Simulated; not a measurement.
**Molecular dynamics, with input and output: Si2NH8Cl (part 3 of 5)**

The same run, continued: Si2NH8Cl; UKS PBE0/STO-3G. It belongs to a series of runs on one base structure; here: dynamics from the start.

Geometry of the input (Å):
```
Si -1.1625  0.1571  0.3933
N  0.3308  -1.2489  0.9666
H  -1.4797  0.2351  1.8213
H  -1.9981  1.2887  -0.0947
Cl -2.1450  -1.3699  -0.5370
H  0.9669  -0.5769  0.0045
Si 0.8441  0.9848  -1.0288
H  0.1880  -2.2315  0.7636
H  0.8080  -1.1619  1.8571
H  0.7458  0.5895  -2.4352
H  2.2942  0.9060  -0.7320
H  0.6075  2.4278  -0.9787
```

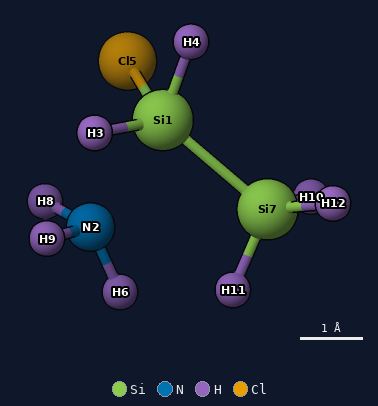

Fig. 1: The geometry at step 43 of the log (ball-and-stick view, seen at a tilt; atoms are numbered from 1 in the order of the input).

## Trajectory as extended XYZ, continued
```
12
Properties=species:S:1:pos:R:3:forces:R:3 step=19 time_fs=9.5 energy=-29546.42101 temperature=736.4
Si   -1.1252    0.1952    0.3761    2.1670   1.5578  -1.3021
N     0.3066   -1.2448    0.9368    5.4406   2.0497  -5.2064
H    -1.4150    0.2759    1.8111    0.3757   0.0257  -0.3662
H    -1.9355    1.2530   -0.1287   -0.9440   0.4788  -0.0723
Cl   -2.1574   -1.3945   -0.5366   -0.2781  -0.5840  -0.1752
H     1.3213   -1.0205    0.1654   -4.7476  -0.8812   3.5721
Si    0.8176    0.9992   -1.0051   -2.1171  -0.3470   0.2821
H     0.2563   -2.2457    0.7871   -0.7450  -2.5089   0.1214
H     0.7742   -1.1179    1.8314    0.6473   0.0823   2.1479
H     0.6975    0.4753   -2.3999    0.0713   0.5044   1.0650
H     2.1914    0.7537   -0.6240    0.0641  -0.2344   0.1900
H     0.7114    2.4475   -1.0173    0.0659  -0.1432  -0.2562
12
Properties=species:S:1:pos:R:3:forces:R:3 step=21 time_fs=10.5 energy=-29546.47159 temperature=773.7
Si   -1.1173    0.2032    0.3718    1.6607   1.6790  -1.4541
N     0.3065   -1.2459    0.9324    6.3849   0.2055  -3.6726
H    -1.3954    0.2826    1.8126    0.3911   0.0328  -0.4436
H    -1.9622    1.2570   -0.1321   -0.6300   0.1747   0.0864
Cl   -2.1595   -1.3985   -0.5372   -0.1472  -0.4268  -0.0751
H     1.3695   -1.0609    0.1709   -5.0199  -0.6954   3.5598
Si    0.8113    1.0004   -1.0004   -1.7268  -0.2492   0.3352
H     0.2485   -2.2867    0.8009   -0.6113  -0.6089   0.3573
H     0.7769   -1.1183    1.8699   -0.1847  -0.1394   0.3869
H     0.6888    0.4717   -2.3916    0.0794   0.4671   1.0460
H     2.1887    0.7189   -0.5984   -0.3004  -0.0853   0.0556
H     0.7195    2.4574   -1.0368    0.1040  -0.3540  -0.1818
12
Properties=species:S:1:pos:R:3:forces:R:3 step=24 time_fs=12.0 energy=-29546.96125 temperature=1151.6
Si   -1.1044    0.2163    0.3644    0.7713   1.8775  -1.8040
N     0.3146   -1.2477    0.9215    6.4599  -2.5067  -0.9403
H    -1.3589    0.2933    1.8071    0.3790   0.0563  -0.3939
H    -2.0123    1.2651   -0.1351   -0.0285  -0.3359   0.3360
Cl   -2.1628   -1.4048   -0.5381    0.0601  -0.1916   0.0692
H     1.3527   -1.1332    0.2418   -4.4463  -0.2683   2.8142
Si    0.8007    1.0021   -0.9931   -1.0975  -0.0684   0.7530
H     0.2263   -2.3537    0.8283   -0.3881   1.9235   0.4793
H     0.7758   -1.1218    1.9302   -1.0992  -0.3351  -1.7542
H     0.6770    0.4742   -2.3612    0.0396   0.2445   0.6134
H     2.1783    0.6655   -0.5594   -0.7718   0.1405  -0.1253
H     0.7335    2.4656   -1.0692    0.1215  -0.5363  -0.0474
12
Properties=species:S:1:pos:R:3:forces:R:3 step=26 time_fs=13.0 energy=-29547.43389 temperature=1510.3
Si   -1.0954    0.2258    0.3587    0.2454   1.8654  -2.0342
N     0.3256   -1.2508    0.9132    4.4633  -3.7010   1.3319
H    -1.3301    0.3011    1.7987    0.3511   0.0820  -0.2645
H    -2.0469    1.2671   -0.1335    0.3371  -0.5844   0.4482
Cl   -2.1649   -1.4090   -0.5387    0.1993  -0.0373   0.1586
H     1.2879   -1.1851    0.3234   -2.3811   0.1646   1.2293
Si    0.7931    1.0032   -0.9879   -0.7821   0.0418   1.1830
H     0.2065   -2.3788    0.8521   -0.2996   2.7412   0.3682
H     0.7631   -1.1279    1.9522   -1.3136  -0.3061  -2.3761
H     0.6696    0.4791   -2.3330   -0.0109   0.0069   0.1087
H     2.1628    0.6314   -0.5347   -0.9288   0.2554  -0.1967
H     0.7443    2.4649   -1.0915    0.1200  -0.5285   0.0436
12
Properties=species:S:1:pos:R:3:forces:R:3 step=29 time_fs=14.5 energy=-29547.27219 temperature=1385.0
Si   -1.0818    0.2412    0.3489   -0.3299   1.5808  -2.2940
N     0.3464   -1.2603    0.9032   -5.1892  -4.1318   6.8910
H    -1.2806    0.3144    1.7819    0.2974   0.1204   0.0084
H    -2.0919    1.2595   -0.1229    0.6945  -0.7206   0.4981
Cl   -2.1681   -1.4153   -0.5395    0.4047   0.1826   0.2867
H     1.1669   -1.2587    0.4561    7.0670   0.6456  -4.4905
Si    0.7813    1.0048   -0.9794   -0.6006   0.1302   1.7841
H     0.1713   -2.3675    0.8938   -0.3798   2.5762   0.0372
H     0.7208   -1.1420    1.9433   -1.1479  -0.0203  -1.9668
H     0.6582    0.4857   -2.2905   -0.0934  -0.3817  -0.7167
H     2.1230    0.5848   -0.5011   -0.8392   0.3347  -0.1964
H     0.7627    2.4548   -1.1239    0.1163  -0.3162   0.1587
12
Properties=species:S:1:pos:R:3:forces:R:3 step=31 time_fs=15.5 energy=-29547.05541 temperature=1234.8
Si   -1.0729    0.2522    0.3414   -0.5929   1.2635  -2.3631
N     0.3570   -1.2701    0.9018   -9.3144  -2.7712   7.4543
H    -1.2439    0.3246    1.7703    0.2631   0.1346   0.1851
H    -2.1142    1.2459   -0.1099    0.7700  -0.6438   0.4545
Cl   -2.1700   -1.4195   -0.5400    0.5362   0.3172   0.3702
H     1.1543   -1.3009    0.5008   10.8630   0.2906  -6.2873
Si    0.7731    1.0059   -0.9730   -0.6849   0.1063   1.8989
H     0.1434   -2.3290    0.9225   -0.6350   1.2682  -0.2240
H     0.6787   -1.1519    1.9135   -0.6277   0.3516  -0.5076
H     0.6497    0.4861   -2.2696   -0.1292  -0.5622  -1.0666
H     2.0863    0.5577   -0.4811   -0.5639   0.3257  -0.1281
H     0.7763    2.4440   -1.1437    0.1157  -0.0806   0.2138
12
Properties=species:S:1:pos:R:3:forces:R:3 step=33 time_fs=16.5 energy=-29547.78310 temperature=1769.3
Si   -1.0642    0.2636    0.3330   -0.7435   0.8294  -2.2669
N     0.3617   -1.2818    0.9052   -3.1673  -0.7706   1.6688
H    -1.2048    0.3361    1.7606    0.2311   0.1459   0.3036
H    -2.1291    1.2263   -0.0927    0.7025  -0.4408   0.3533
Cl   -2.1718   -1.4236   -0.5403    0.6532   0.4377   0.4429
H     1.2382   -1.3401    0.4892    4.2132   0.1764  -2.6396
Si    0.7647    1.0071   -0.9659   -0.8980   0.0109   1.6159
H     0.1093   -2.2791    0.9490   -1.0579  -1.0707  -0.4567
H     0.6308   -1.1585    1.8793    0.2362   0.8436   1.8332
H     0.6399    0.4812   -2.2587   -0.1309  -0.6052  -1.0868
H     2.0443    0.5337   -0.4622   -0.1560   0.2739  -0.0194
H     0.7911    2.4324   -1.1616    0.1175   0.1693   0.2515
12
Properties=species:S:1:pos:R:3:forces:R:3 step=36 time_fs=18.0 energy=-29547.62364 temperature=1663.0
Si   -1.0515    0.2812    0.3191   -0.7404  -0.0232  -1.7478
N     0.3659   -1.2999    0.9114    4.2570   1.3722  -4.2782
H    -1.1420    0.3560    1.7513    0.1872   0.1573   0.2877
H    -2.1396    1.1899   -0.0609    0.3416   0.0482   0.1231
Cl   -2.1742   -1.4295   -0.5406    0.8019   0.5931   0.5278
H     1.4213   -1.3954    0.4338   -3.7865   0.2492   1.5868
Si    0.7515    1.0089   -0.9543   -1.2657  -0.2090   0.5214
H     0.0380   -2.2301    0.9802   -1.4787  -3.6323  -0.6639
H     0.5655   -1.1520    1.8663    1.1169   1.2723   3.6965
H     0.6229    0.4635   -2.2606   -0.0683  -0.3991  -0.5210
H     1.9800    0.5023   -0.4339    0.5180   0.1408   0.1773
H     0.8153    2.4187   -1.1837    0.1169   0.4305   0.2904
12
Properties=species:S:1:pos:R:3:forces:R:3 step=38 time_fs=19.0 energy=-29547.34474 temperature=1447.9
Si   -1.0434    0.2930    0.3090   -0.6498  -0.6400  -1.1976
N     0.3716   -1.3111    0.9124    5.0984   0.7398  -3.3822
H    -1.0979    0.3711    1.7487    0.1520   0.1602   0.1438
H    -2.1421    1.1656   -0.0379   -0.0130   0.4252  -0.0454
Cl   -2.1755   -1.4332   -0.5406    0.8858   0.6818   0.5677
H     1.5081   -1.4293    0.4106   -5.2659   0.1945   2.4436
Si    0.7422    1.0100   -0.9464   -1.3486  -0.3181  -0.3921
H    -0.0264   -2.2369    0.9933   -0.7810  -2.4453  -0.7259
H     0.5340   -1.1331    1.8990    0.9821   0.8399   1.9555
H     0.6107    0.4466   -2.2690   -0.0028  -0.1599   0.0401
H     1.9423    0.4833   -0.4132    0.8387   0.0643   0.2740
H     0.8328    2.4143   -1.1951    0.1043   0.4576   0.3184
12
Properties=species:S:1:pos:R:3:forces:R:3 step=40 time_fs=20.0 energy=-29547.21537 temperature=1346.9
Si   -1.0356    0.3045    0.2986   -0.6030  -1.1915  -0.5752
N     0.3809   -1.3218    0.9112    4.1721  -0.6473  -1.0360
H    -1.0523    0.3878    1.7473    0.1044   0.1574  -0.0669
H    -2.1446    1.1453   -0.0153   -0.3511   0.7515  -0.1856
Cl   -2.1766   -1.4368   -0.5405    0.9616   0.7629   0.5981
H     1.5451   -1.4614    0.4105   -5.4997   0.1218   2.6511
Si    0.7324    1.0110   -0.9385   -1.1633  -0.3610  -1.2054
H    -0.0979   -2.2664    0.9995    0.5646  -0.1355  -0.7632
H     0.5120   -1.1065    1.9499    0.7370   0.0536  -0.6106
H     0.5985    0.4281   -2.2770    0.0623   0.0786   0.5493
H     1.9125    0.4649   -0.3899    0.9424   0.0524   0.2898
H     0.8514    2.4142   -1.2034    0.0728   0.3570   0.3545
12
Properties=species:S:1:pos:R:3:forces:R:3 step=43 time_fs=21.5 energy=-29547.21272 temperature=1346.7
Si   -1.0241    0.3210    0.2825   -0.8653  -1.7308   0.3134
N     0.3997   -1.3388    0.9084    1.4922  -1.7802   1.7112
H    -0.9822    0.4156    1.7434    0.0043   0.1455  -0.3916
H    -2.1552    1.1288    0.0150   -0.5644   0.9647  -0.2860
Cl   -2.1778   -1.4417   -0.5400    1.0654   0.8808   0.6363
H     1.5039   -1.5076    0.4571   -4.4199  -0.0242   2.2173
Si    0.7170    1.0122   -0.9275   -0.3440  -0.3241  -1.9670
H    -0.1914   -2.3082    0.9951    2.2319   2.1958  -0.7310
H     0.4918   -1.0676    2.0103    0.6020  -0.9049  -3.0371
H     0.5815    0.4024   -2.2782    0.1371   0.3300   0.9917
H     1.8842    0.4385   -0.3501    0.6749   0.1937   0.1298
H     0.8803    2.4198   -1.2094   -0.0141   0.0536   0.4129
12
Properties=species:S:1:pos:R:3:forces:R:3 step=45 time_fs=22.5 energy=-29547.41336 temperature=1496.2
Si   -1.0169    0.3313    0.2720   -1.3551  -1.8452   0.7843
N     0.4138   -1.3516    0.9078   -1.6152  -1.6094   3.1821
H    -0.9353    0.4359    1.7366   -0.0776   0.1313  -0.5412
H    -2.1687    1.1290    0.0319   -0.4135   0.8721  -0.2767
Cl   -2.1781   -1.4447   -0.5394    1.1298   0.9646   0.6630
H     1.4225   -1.5386    0.5151   -1.7965  -0.3719   1.0824
Si    0.7066    1.0129   -0.9210    0.4455  -0.2504  -2.1313
H    -0.2292   -2.3129    0.9834    2.7124   2.7342  -0.6467
H     0.4858   -1.0511    2.0174    0.5704  -1.2113  -3.5108
H     0.5716    0.3888   -2.2677    0.1654   0.3922   1.0143
H     1.8738    0.4230   -0.3218    0.3281   0.3558  -0.0585
H     0.8995    2.4246   -1.2085   -0.0937  -0.1620   0.4390
12
Properties=species:S:1:pos:R:3:forces:R:3 step=48 time_fs=24.0 energy=-29547.25745 temperature=1378.0
Si   -1.0070    0.3456    0.2566   -2.4745  -1.7003   1.2204
N     0.4315   -1.3725    0.9113   -9.9466   0.7160   5.2799
H    -0.8666    0.4685    1.7165   -0.1971   0.0756  -0.5783
H    -2.1953    1.1442    0.0525    0.1315   0.4926  -0.2030
Cl   -2.1781   -1.4487   -0.5382    1.2302   1.1110   0.7152
H     1.2874   -1.5955    0.6139    7.1536  -2.2911  -2.3932
Si    0.6913    1.0138   -0.9127    1.6947  -0.0717  -1.9495
H    -0.2382   -2.2717    0.9548    2.2129   2.1867  -0.3834
H     0.4866   -1.0480    1.9669    0.4268  -1.0411  -2.4402
H     0.5599    0.3754   -2.2346    0.1732   0.3087   0.6373
H     1.8630    0.4067   -0.2810   -0.1780   0.5840  -0.3405
H     0.9264    2.4285   -1.1993   -0.2268  -0.3704   0.4352
12
Properties=species:S:1:pos:R:3:forces:R:3 step=50 time_fs=25.0 energy=-29547.22900 temperature=1357.6
Si   -1.0014    0.3543    0.2469   -3.2791  -1.5198   1.3413
N     0.4358   -1.3862    0.9179   -9.8912   2.3820   2.9618
H    -0.8230    0.4913    1.6963   -0.2560   0.0129  -0.4528
H    -2.2122    1.1608    0.0636    0.5336   0.1982  -0.1525
Cl   -2.1777   -1.4510   -0.5372    1.2953   1.2141   0.7534
H     1.2668   -1.6573    0.6573    8.8102  -2.9677  -2.9215
Si    0.6818    1.0143   -0.9079    2.4135   0.1044  -1.6335
H    -0.2172   -2.2176    0.9307    0.5960   0.4180  -0.1016
H     0.4925   -1.0585    1.9029    0.3121  -0.2748   0.1250
H     0.5541    0.3702   -2.2044    0.1614   0.1442   0.1566
H     1.8543    0.4025   -0.2575   -0.3908   0.6757  -0.4717
H     0.9418    2.4270   -1.1879   -0.3049  -0.3873   0.3954
12
Properties=species:S:1:pos:R:3:forces:R:3 step=52 time_fs=26.0 energy=-29547.39511 temperature=1471.2
Si   -0.9969    0.3626    0.2376   -3.9546  -1.3925   1.3785
N     0.4338   -1.3982    0.9263   -1.1940   2.1021  -2.9426
H    -0.7818    0.5142    1.6717   -0.2962  -0.0493  -0.2221
H    -2.2240    1.1793    0.0733    0.8413  -0.0522  -0.1210
Cl   -2.1770   -1.4530   -0.5360    1.3463   1.3066   0.7868
H     1.3253   -1.7456    0.6743    2.7667  -0.9353  -1.0488
Si    0.6731    1.0149   -0.9037    2.9497   0.3131  -1.2709
H    -0.1912   -2.1603    0.9057   -2.1346  -2.6035   0.0971
H     0.5014   -1.0713    1.8410    0.3459   0.9908   3.9601
H     0.5499    0.3664   -2.1727    0.1466  -0.0721  -0.4163
H     1.8421    0.4047   -0.2384   -0.4579   0.6888  -0.5247
H     0.9543    2.4218   -1.1728   -0.3593  -0.2967   0.3239
12
Properties=species:S:1:pos:R:3:forces:R:3 step=55 time_fs=27.5 energy=-29546.82199 temperature=1046.3
Si   -0.9928    0.3740    0.2246   -4.5751  -1.3805   1.3768
N     0.4306   -1.4138    0.9345    6.9398   1.0541  -6.1251
H    -0.7255    0.5475    1.6319   -0.3376  -0.1141   0.2076
H    -2.2264    1.2057    0.0857    1.0036  -0.2674  -0.1171
Cl   -2.1751   -1.4552   -0.5337    1.3846   1.4146   0.8245
H     1.4488   -1.8885    0.6847   -3.5394   1.8098   0.6682
Si    0.6620    1.0160   -0.8983    3.3296   0.5629  -0.9671
H    -0.1965   -2.1273    0.8697   -4.0240  -4.5417   0.2170
H     0.5214   -1.0711    1.8241    0.3321   1.2618   5.2968
H     0.5461    0.3588   -2.1342    0.1457  -0.3401  -1.1296
H     1.8158    0.4201   -0.2190   -0.2695   0.5321  -0.4229
H     0.9666    2.4093   -1.1446   -0.3899   0.0084   0.1708
12
Properties=species:S:1:pos:R:3:forces:R:3 step=57 time_fs=28.5 energy=-29546.82868 temperature=1043.4
Si   -0.9920    0.3811    0.2165   -4.6851  -1.4960   1.4089
N     0.4337   -1.4231    0.9350    6.0925  -0.5406  -3.4957
H    -0.6919    0.5684    1.6072   -0.3628  -0.1439   0.4522
H    -2.2161    1.2204    0.0926    0.8857  -0.2799  -0.1397
Cl   -2.1734   -1.4562   -0.5319    1.3805   1.4651   0.8376
H     1.4966   -1.9657    0.6976   -4.6222   2.4345   0.9227
Si    0.6560    1.0170   -0.8950    3.2990   0.5991  -1.1412
H    -0.2455   -2.1570    0.8484   -1.7124  -1.9751   0.6824
H     0.5387   -1.0561    1.8751   -0.0936  -0.2959   1.9414
H     0.5454    0.3500   -2.1211    0.1758  -0.3608  -1.2823
H     1.7948    0.4369   -0.2113    0.0262   0.3251  -0.2419
H     0.9701    2.4006   -1.1236   -0.3836   0.2684   0.0555
12
Properties=species:S:1:pos:R:3:forces:R:3 step=60 time_fs=30.0 energy=-29546.63886 temperature=901.3
Si   -0.9938    0.3907    0.2053   -4.4591  -1.7929   1.6005
N     0.4457   -1.4382    0.9317    2.7276  -2.3387   0.1720
H    -0.6481    0.5971    1.5786   -0.4182  -0.2178   0.6079
H    -2.1859    1.2377    0.1002    0.3992  -0.0905  -0.2016
Cl   -2.1702   -1.4570   -0.5288    1.3547   1.5349   0.8512
H     1.4862   -2.0379    0.7332   -4.2861   2.4524   0.8044
Si    0.6491    1.0188   -0.8910    2.9958   0.4267  -2.0032
H    -0.3416   -2.2290    0.8299    1.8076   1.5727   1.2439
H     0.5618   -1.0427    1.9773   -0.5936  -2.0105  -2.1696
H     0.5476    0.3310   -2.1236    0.2625  -0.0830  -0.9185
H     1.7650    0.4672   -0.2033    0.5815  -0.0443   0.1099
H     0.9686    2.3932   -1.0914   -0.3717   0.5911  -0.0969
12
Properties=species:S:1:pos:R:3:forces:R:3 step=62 time_fs=31.0 energy=-29546.54797 temperature=832.3
Si   -0.9969    0.3963    0.1985   -4.0973  -2.0403   1.8255
N     0.4563   -1.4500    0.9293    0.4508  -2.4474   1.6877
H    -0.6239    0.6137    1.5667   -0.4835  -0.2918   0.5447
H    -2.1603    1.2480    0.1030   -0.0663   0.1476  -0.2515
Cl   -2.1676   -1.4571   -0.5265    1.3273   1.5933   0.8577
H     1.4276   -2.0567    0.7666   -2.9531   1.8370   0.4721
Si    0.6458    1.0202   -0.8891    2.8088   0.2472  -2.7289
H    -0.3887   -2.2629    0.8318    2.8954   2.5889   1.2569
H     0.5707   -1.0556    2.0249   -0.6973  -2.2883  -3.3578
H     0.5521    0.3169   -2.1368    0.3246   0.2252  -0.4379
H     1.7512    0.4874   -0.1972    0.8736  -0.2411   0.2995
H     0.9631    2.3948   -1.0709   -0.3831   0.6698  -0.1679
12
Properties=species:S:1:pos:R:3:forces:R:3 step=64 time_fs=32.0 energy=-29546.62487 temperature=888.2
Si   -1.0014    0.4013    0.1924   -3.6525  -2.2737   2.0731
N     0.4672   -1.4635    0.9281   -2.6301  -1.3452   2.7912
H    -0.6043    0.6275    1.5598   -0.5709  -0.3765   0.3849
H    -2.1353    1.2597    0.1034   -0.5372   0.4093  -0.2953
Cl   -2.1646   -1.4566   -0.5239    1.2925   1.6635   0.8622
H     1.3416   -2.0586    0.8045   -0.1454   0.1948  -0.1092
Si    0.6435    1.0217   -0.8882    2.7816   0.0960  -3.3044
H    -0.4086   -2.2724    0.8456    3.2431   2.9286   1.0836
H     0.5731   -1.0902    2.0408   -0.7096  -2.0941  -3.6924
H     0.5597    0.3050   -2.1542    0.3699   0.5275   0.0497
H     1.7458    0.5053   -0.1882    0.9741  -0.3307   0.3677
H     0.9539    2.4028   -1.0519   -0.4155   0.6005  -0.2111
12
Properties=species:S:1:pos:R:3:forces:R:3 step=67 time_fs=33.5 energy=-29546.72471 temperature=969.3
Si   -1.0105    0.4072    0.1845   -3.1205  -2.3974   2.3183
N     0.4793   -1.4849    0.9299   -7.6585   2.3471   3.0039
H    -0.5854    0.6412    1.5559   -0.7059  -0.5085   0.1030
H    -2.1084    1.2850    0.0986   -0.9686   0.6365  -0.3227
Cl   -2.1595   -1.4551   -0.5195    1.2403   1.7709   0.8713
H     1.2239   -2.0677    0.8570    5.7354  -4.0122  -1.0841
Si    0.6419    1.0240   -0.8889    3.1036  -0.0053  -3.5786
H    -0.3818   -2.2350    0.8846    2.3662   2.3077   0.5782
H     0.5640   -1.1774    2.0007   -0.5885  -0.9954  -2.3967
H     0.5778    0.2972   -2.1783    0.3885   0.8297   0.5539
H     1.7544    0.5265   -0.1686    0.6909  -0.2381   0.1880
H     0.9325    2.4248   -1.0273   -0.4830   0.2649  -0.2346
```

The PBE0/STO-3G dynamics run behind this (12 atoms in its input) took 8 min on one thread of Intel Xeon at 2.6 GHz (Ice Lake), with a peak memory of 0.17 GiB. The command was `dft run input.yaml --threads 1 --pin off --max-ram 2048MiB --backend cpu --events-out ev --progress --plain --runs-dir out`. The host was shared, and the program was a development build.
